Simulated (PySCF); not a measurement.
NMR shielding calculation of C₆H₈O₂Si

- system: C₆H₈O₂Si
- method: GIAO B3LYP/IGLO-II NMR shielding, non-relativistic, gas phase (PySCF 2.14.0)

The geometry comes from this level: GFN2-xTB. It belongs to a series of runs on one base structure; here: B3LYP/IGLO-II; aux def2-qzvpp-jkfit; conv 1e-06. Figures and captions count atoms from 1; the log counts them from 0 in places.

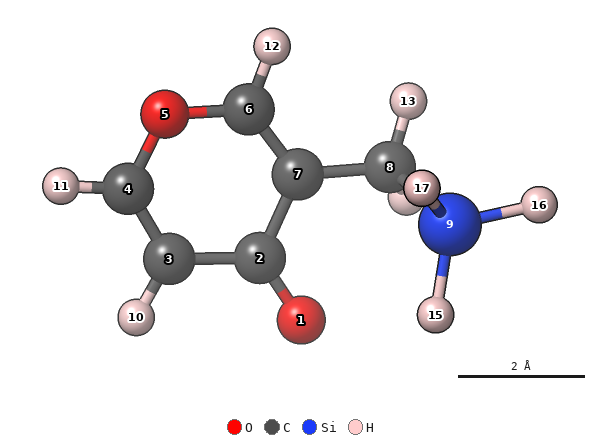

The input geometry (ball-and-stick view, seen at a tilt; atoms are numbered from 1 in the order of the input). Bond lengths as drawn: C–C 1.34 to 1.48 Å, C–H 1.08 to 1.09 Å, C–O 1.22 to 1.35 Å, C–Si 1.92 Å and H–Si 1.45 to 1.47 Å.

The input:
```
{"job": {"kind": "nmr", "xc": "B3LYP", "basis": "IGLO-II", "pop": true, "scf": {"aux": "def2-qzvpp-jkfit", "conv": 1e-06}}, "charge": 0, "multiplicity": 1}
O     -0.403156    -2.065804    -0.074368
C     -0.839776    -0.926051    -0.134075
C     -2.229571    -0.572243     0.113646
C     -2.635435     0.707778     0.067925
O     -1.831825     1.737290    -0.208830
C     -0.536596     1.464124    -0.470791
C      0.006190     0.231623    -0.461260
C      1.437955    -0.027385    -0.731276
Si     2.354431    -0.570916     0.862539
H     -2.924044    -1.362397     0.346167
H     -3.652975     1.024918     0.250334
H      0.024551     2.361361    -0.692009
H      1.910514     0.854610    -1.162393
H      1.513460    -0.845933    -1.446990
H      1.871505    -1.846006     1.365539
H      3.774791    -0.644737     0.509990
H      2.152983     0.491798     1.855943
```

The first line tells a small driver script what to run in PySCF; the rest is the geometry in Å.

Run as:
```bash
OMP_NUM_THREADS=1 python <driver script> task.json out
```

What the program printed:
```
final grid: 144568 points
cycle   1  E = -673.2785946421  dE =  1.555e+00  |g| = 1.008e+00  |ddm| = 3.535e+00
cycle   2  E = -670.2370881710  dE =  3.042e+00  |g| = 3.005e+00  |ddm| = 3.915e+00
cycle   3  E = -673.3225349803  dE = -3.085e+00  |g| = 7.867e-01  |ddm| = 3.799e+00
cycle   4  E = -673.4654602542  dE = -1.429e-01  |g| = 2.437e-01  |ddm| = 6.437e-01
cycle   5  E = -673.4666893622  dE = -1.229e-03  |g| = 2.185e-01  |ddm| = 2.844e-01
cycle   6  E = -673.4771081016  dE = -1.042e-02  |g| = 4.793e-02  |ddm| = 1.741e-01
cycle   7  E = -673.4776008093  dE = -4.927e-04  |g| = 1.536e-02  |ddm| = 4.450e-02
cycle   8  E = -673.4776520972  dE = -5.129e-05  |g| = 3.683e-03  |ddm| = 1.292e-02
cycle   9  E = -673.4776547135  dE = -2.616e-06  |g| = 1.359e-03  |ddm| = 3.559e-03
cycle  10  E = -673.4776551349  dE = -4.214e-07  |g| = 2.685e-04  |ddm| = 1.348e-03
converged SCF energy = -673.4776551349

GIAO shielding tensors (ppm)
atom      isotropic    diamagn.    paramagn.     s11        s22        s33       span
  0 O     -193.442     402.772    -596.213   -696.210   -263.041    378.926   1075.135
  1 C        5.650     247.985    -242.335    -79.500    -19.268    115.719    195.219
  2 C       60.136     258.490    -198.354    -33.848     71.573    142.682    176.529
  3 C       25.079     251.410    -226.331    -77.690     46.473    106.455    184.146
  4 O      101.871     392.475    -290.604    -34.648     -4.335    344.597    379.245
  5 C       30.945     255.994    -225.049    -62.100     58.236     96.699    158.798
  6 C       42.405     259.264    -216.859    -42.046     20.217    149.044    191.090
  7 C      170.384     246.260     -75.876    160.708    166.706    183.740     23.032
  8 Si     406.411     880.024    -473.613    368.502    397.691    453.040     84.539
  9 H       25.977      30.961      -4.984     24.607     24.960     28.364      3.757
 10 H       24.650      28.149      -3.499     21.387     25.233     27.330      5.943
 11 H       24.654      32.880      -8.226     20.904     23.736     29.323      8.419
 12 H       30.842      32.026      -1.183     26.298     30.284     35.945      9.647
 13 H       29.987      31.244      -1.257     26.704     28.099     35.158      8.454
 14 H       27.482      30.159      -2.677     23.167     27.694     31.587      8.420
 15 H       27.928      29.419      -1.491     25.007     25.643     33.135      8.128
 16 H       28.422      30.548      -2.125     25.328     27.197     32.742      7.414
```

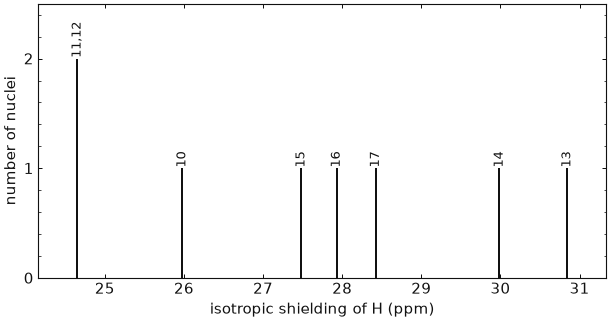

Isotropic shieldings of the hydrogen nuclei in this fixed geometry, labelled by atom number; shielding grows to the right, so chemical shift grows to the left. The least shielded is H11 (24.7 ppm), the most shielded H13 (30.8 ppm).

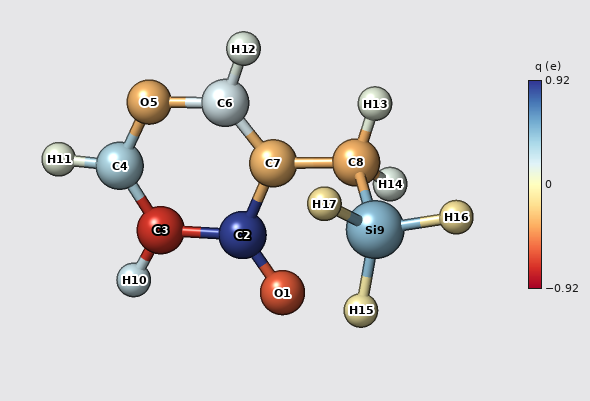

ESP-fitted charges, as the colour of each atom (ball-and-stick view, seen at a tilt; atoms are numbered from 1 in the order of the input). By element: O −0.58 to −0.32, C −0.71 to +0.88, Si +0.45 and H −0.13 to +0.24 e.

Results in brief:

| quantity | value |
| --- | --- |
| outcome | converged |
| total energy | −673.477655 hartree |
| HOMO | −6.88 eV |
| LUMO | −1.38 eV |
| dipole moment | 3.40 D |
| isotropic shielding, O | −193.4 to 101.9 ppm |
| isotropic shielding, C | 5.7 to 170.4 ppm |
| isotropic shielding, Si | 406.4 ppm |
| isotropic shielding, H | 24.7 to 30.8 ppm |
| hardware | 1 CPU thread, shared host |
| wall time | 44 s |
| peak memory | 1 GiB |

Notes:

Settings chosen away from the usual ones: B3LYP/IGLO-II; aux def2-qzvpp-jkfit; conv 1e-06.

Hardware: one thread of Arm Neoverse V2. The machine was shared with other jobs.
